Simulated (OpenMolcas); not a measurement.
## Multiconfigurational calculation, with input and output: Ti³⁺ complex

- system: Ti³⁺ with 6 ligands (NH3; octahedron, 2.23 Å), with no charges around it.
- method: state-averaged CASSCF, active space 1 electron in the shell 3d, basis ANO-RCC-VTZP on the metal and ANO-RCC-VDZP on the ligands, DKH2 scalar Hamiltonian, spin-orbit coupling by RASSI with atomic mean-field integrals (OpenMolcas)

The input:
```
&GATEWAY
Coord
25

Ti 0.0 0.0 0.0
N 2.230000 0.000000 0.000000
H 2.612099 0.945728 0.000000
H 2.612099 -0.472864 0.819024
H 2.612099 -0.472864 -0.819024
N 0.000000 2.230000 0.000000
H 0.000000 2.612099 0.945728
H 0.819024 2.612099 -0.472864
H -0.819024 2.612099 -0.472864
N -2.230000 0.000000 0.000000
H -2.612099 -0.945728 0.000000
H -2.612099 0.472864 -0.819024
H -2.612099 0.472864 0.819024
N 0.000000 -2.230000 0.000000
H 0.000000 -2.612099 -0.945728
H -0.819024 -2.612099 0.472864
H 0.819024 -2.612099 0.472864
N 0.000000 0.000000 2.230000
H 0.945728 0.000000 2.612099
H -0.472864 0.819024 2.612099
H -0.472864 -0.819024 2.612099
N 0.000000 0.000000 -2.230000
H -0.945728 0.000000 -2.612099
H 0.472864 -0.819024 -2.612099
H 0.472864 0.819024 -2.612099
Basis=Ti.ANO-RCC-VTZP,H.ANO-RCC-VDZP,N.ANO-RCC-VDZP
Group=XYZ
NoMove
AngMom=0.0 0.0 0.0
AMFI
RICD
&SEWARD
&RASSCF
FileOrb=start.orb
Symmetry=1
Spin=2
nActEl=1 0 0
Inactive=18 21
Ras2=5 0
CIRoot=5 5 1
SDav=5
CIMx=300
Iter=150 100
PrWF=0.3
OrbListing=Nothing
MaxOrb=0
LevShft=1.0
>>> COPY $Project.JobIph JOB001
&RASSI
NrOfJobIphs=1 5
1 2 3 4 5
IphNames
JOB001
EJob
SpinOrbit
DIPRint=1.0
SOCoupling=1000.0
Subsets=2
Property=9
'ANGMOM' 1 'ANGMOM' 2 'ANGMOM' 3 'MLTPL  1' 1 'MLTPL  1' 2 'MLTPL  1' 3
'AMFI' 1 'AMFI' 2 'AMFI' 3
SOProperty=3
'ANGMOM' 1 'ANGMOM' 2 'ANGMOM' 3
```

The file start.orb holds starting orbitals from an earlier step. A driver script formed the levels outside the program, from RASSI's spin-orbit matrix and the active-space energies, averaged over the components of each term or state.

Hardware: 1 thread of Arm Neoverse V2, 24 GiB of memory available, shared host.

Launched with:
```bash
OMP_NUM_THREADS=1 MOLCAS_MEM=2457 MOLCAS_PROJECT=a pymolcas a.inp > a.log  # once for each step of the input, in one work folder
```

The program's output (extracts):
```
--- SEWARD ---
Basis set label: TI.ANO-RCC...6S5P3D2F1G.

      Electronic valence basis set:
      ------------------
      Associated Effective Charge  22.000000 au
      Associated Actual Charge     22.000000 au
      Nuclear Model: Point charge

      Shell  nPrim  nBasis  Cartesian Spherical Contaminant
         s      21       6        X
         p      15       5        X
         d      10       3                 X
         f       6       2                 X
         g       4       1                 X
                  Relativistic Douglas-Kroll-Hess integrals:
                    - DKH order of Hamiltonian: 2
                    - DKH order of Properties : 0
                  Atomic mean-field integrals
--- RASSCF ---
Wave function specifications:
      -----------------------------

      Number of closed shell electrons          78
      Number of electrons in active shells       1
      Max number of holes in RAS1 space          0
      Max nr of electrons in RAS3 space          0
      Number of inactive orbitals               39
      Number of active orbitals                  5
      Number of secondary orbitals             189
      Spin quantum number                      0.5
      State symmetry                             1
Orbital specifications:
      -----------------------

      Symmetry species                           1   2
                                                ag  au
      Frozen orbitals                            0   0
      Inactive orbitals                         18  21
      Active orbitals                            5   0
      RAS1 orbitals                              0   0
      RAS2 orbitals                              5   0
      RAS3 orbitals                              0   0
      Secondary orbitals                        94  95
      Deleted orbitals                           0   0
      Number of basis functions                117 116
      Number of CSFs                             5
      Number of root(s) required                 5
      Iter CI   SX   CI       RASSCF       Energy    max ROT     max BLB   max BLB  Level Ln srch  Step   QN
          iter iter root      energy       change     param      element    value   shift minimum  type update
 Nr of preliminary CI iterations:   1
      Total energies have been shifted. Add                -1000.00 au
        1   1   15    0  -189.23309154    0.00E+00  -1.07E-01*  16  55 1  2.32E-01*  0.64   0.00    SX    NO
        2   1   14    0  -189.43202372   -1.99E-01* -4.91E-02   18  23 1  1.25E-01*  0.79   0.00    SX    NO
        3   1   13    0  -189.46473428   -3.27E-02* -2.89E-02   17  21 1  7.72E-02*  0.82   0.00    SX    NO
        4   1   13    0  -189.47489901   -1.02E-02* -1.77E-02   17  21 1  4.83E-02*  0.84   0.00    SX    NO
        5   1   12    0  -189.47873553   -3.84E-03* -2.44E-02   17  21 1  3.08E-02*  0.84   2.50    LS   YES
        6   1   12    0  -189.48115948   -2.42E-03*  6.14E-03   16  30 1  5.82E-03*  0.85   1.22    QN   YES
        7   1   11    0  -189.48140554   -2.46E-04* -3.48E-03   16  55 1 -2.28E-03*  0.85   1.37    QN   YES
        8   1   10    0  -189.48144958   -4.40E-05* -7.61E-04   11  22 1  8.12E-04*  0.85   1.22    QN   YES
        9   1    9    0  -189.48145406   -4.48E-06*  2.12E-04   11  22 1  3.41E-04*  0.85   1.31    QN   YES
       10   1    8    0  -189.48145480   -7.46E-07* -8.26E-05   16  30 1 -1.28E-04*  0.85   1.31    QN   YES
       11   1    8    0  -189.48145493   -1.27E-07* -5.09E-05   16  30 1 -4.98E-05   0.85   1.29    QN   YES
       12   1    7    0  -189.48145495   -1.91E-08* -1.40E-05   16  70 1  2.20E-05   0.85   1.28    QN   YES
       13   1    6    0  -189.48145495   -2.65E-09   2.72E-06   16  55 1 -6.35E-06   0.85   1.27    QN   YES
      Convergence after 13 iterations
       14   1    6    0  -189.48145495   -3.72E-10   2.72E-06   21  47 2 -2.19E-06   0.85   1.27    QN   YES
      Natural orbitals and occupation numbers for root  1
      sym 1:  -0.000000   1.000000  -0.000000  -0.000000   0.000000
      Natural orbitals and occupation numbers for root  2
      sym 1:   1.000000   0.000000   0.000000   0.000000  -0.000000
      Natural orbitals and occupation numbers for root  3
      sym 1:   0.000000  -0.000000   0.000000   1.000000  -0.000000
::    RASSCF root number  1 Total energy:  -1189.51314628
::    RASSCF root number  2 Total energy:  -1189.51255774
::    RASSCF root number  3 Total energy:  -1189.51255774
::    RASSCF root number  4 Total energy:  -1189.43450649
::    RASSCF root number  5 Total energy:  -1189.43450649
--- RASSI ---
SPIN-FREE ENERGIES:
  (Shifted by EMIN (a.u.) =      -1189.5131462841)

 SF State       Relative EMIN(au)   Rel lowest level(eV)    D:o, cm**(-1)

     1             0.0000000000        0.0000000000              0.0000
     2             0.0005885411        0.0160150203            129.1698
     3             0.0005885411        0.0160150203            129.1698
     4             0.0786397938        2.1398978046          17259.4398
     5             0.0786397938        2.1398978046          17259.4398
     Dipole printing threshold changed to   1.00000000E+00
Eigenvalues of complex Hamiltonian:
   -----------------------------------
  (Shifted by EMIN (a.u.) =      -1189.5131462841)

 SO State       Relative EMIN(au)   Rel lowest level(eV)    D:o, cm**(-1)

     1            -0.0001775838        0.0000000000              0.0000
     2            -0.0001775838        0.0000000000              0.0000
     3             0.0002809831        0.0124782408            100.6438
     4             0.0002809831        0.0124782408            100.6438
     5             0.0010587177        0.0336414779            271.3368
     6             0.0010587177        0.0336414779            271.3368
     7             0.0786469426        2.1449246350          17299.9839
     8             0.0786469426        2.1449246350          17299.9839
     9             0.0786476103        2.1449428035          17300.1304
    10             0.0786476103        2.1449428035          17300.1304
Weights of the five most important spin-orbit-free states for each spin-orbit state.

 SO State  Total energy (au)           Spin-free states, spin, and weights
 -------------------------------------------------------------------------------------------------------
    1        -0.000178       1 0.5  0.8603    3 0.5  0.0698    2 0.5  0.0698    4 0.5  0.0000    5 0.5  0.0000
    2        -0.000178       1 0.5  0.8603    3 0.5  0.0698    2 0.5  0.0698    4 0.5  0.0000    5 0.5  0.0000
    3         0.000281       2 0.5  0.5000    3 0.5  0.5000    5 0.5  0.0000    4 0.5  0.0000    1 0.5  0.0000
    4         0.000281       3 0.5  0.5000    2 0.5  0.5000    5 0.5  0.0000    4 0.5  0.0000    1 0.5  0.0000
    5         0.001059       3 0.5  0.4302    2 0.5  0.4302    1 0.5  0.1396    4 0.5  0.0000    5 0.5  0.0000
    6         0.001059       2 0.5  0.4302    3 0.5  0.4302    1 0.5  0.1396    4 0.5  0.0000    5 0.5  0.0000
    7         0.078647       5 0.5  0.5000    4 0.5  0.5000    2 0.5  0.0000    3 0.5  0.0000    1 0.5  0.0000
    8         0.078647       4 0.5  0.5000    5 0.5  0.5000    2 0.5  0.0000    3 0.5  0.0000    1 0.5  0.0000
    9         0.078648       5 0.5  0.5000    4 0.5  0.5000    1 0.5  0.0001    3 0.5  0.0000    2 0.5  0.0000
   10         0.078648       5 0.5  0.5000    4 0.5  0.5000    1 0.5  0.0001    3 0.5  0.0000    2 0.5  0.0000
 -------------------------------------------------------------------------------------------------------
```

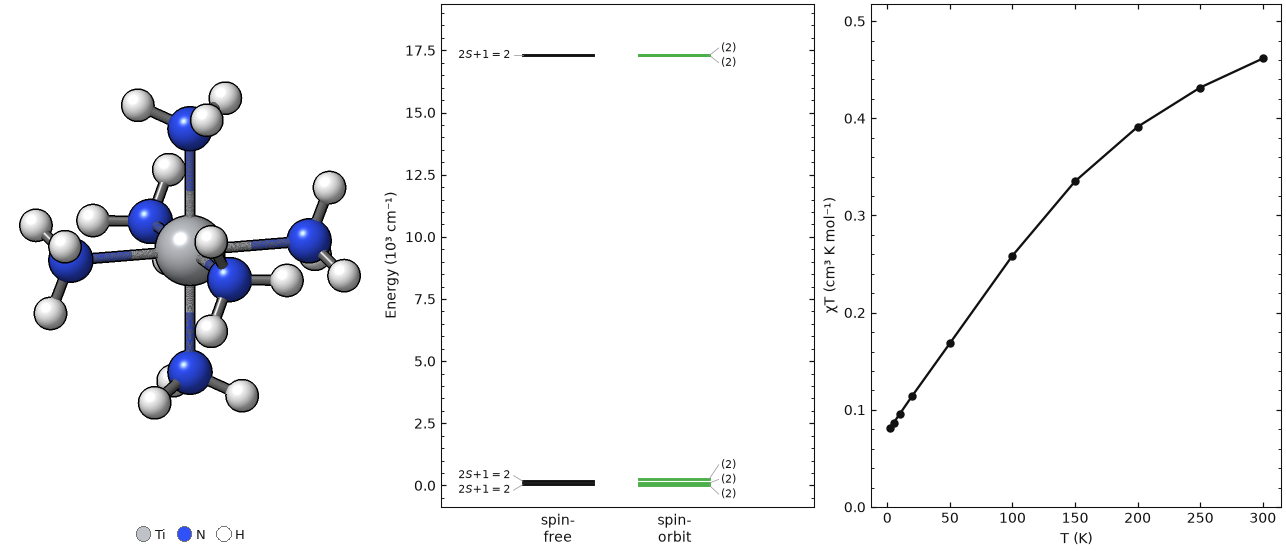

Ti³⁺ (3d) with 6 ligands, NH₃, at 2.23 Å (arrangement: octahedron, Ci), and its levels and susceptibility. Labels give the representation in O, Td, D4 or D3 as the site allows (double group for half-integer spin) where it could be assigned and, in brackets, the degeneracy; spin-free states, where drawn, share the zero of the spin-orbit levels. Powder susceptibility by Van Vleck's formula. The ground level is a Kramers doublet, 100 % from states of spin multiplicity 2. Its principal g values are 0.73, 0.73 and 1.19. The next level lies at 101 cm⁻¹. χT is 0.0809 cm³ K mol⁻¹ at 2 K and 0.462 at 300 K, an effective moment of 1.92 μB. The active orbitals hold 87 to 96 % metal character (Löwdin), and the Mulliken charge of the metal is +1.91.

Summary:

```tsv
quantity	value
outcome	converged
energy of the lowest spin-free term	−1189.51315 hartree
energy of the lowest spin-orbit level	−1189.51332 hartree
largest spread among components of a term	0.0 cm⁻¹
wall time	28 s
peak memory	0.2 GiB
```

Remarks:

To bear in mind: distances are set from ionic radii, not optimised.
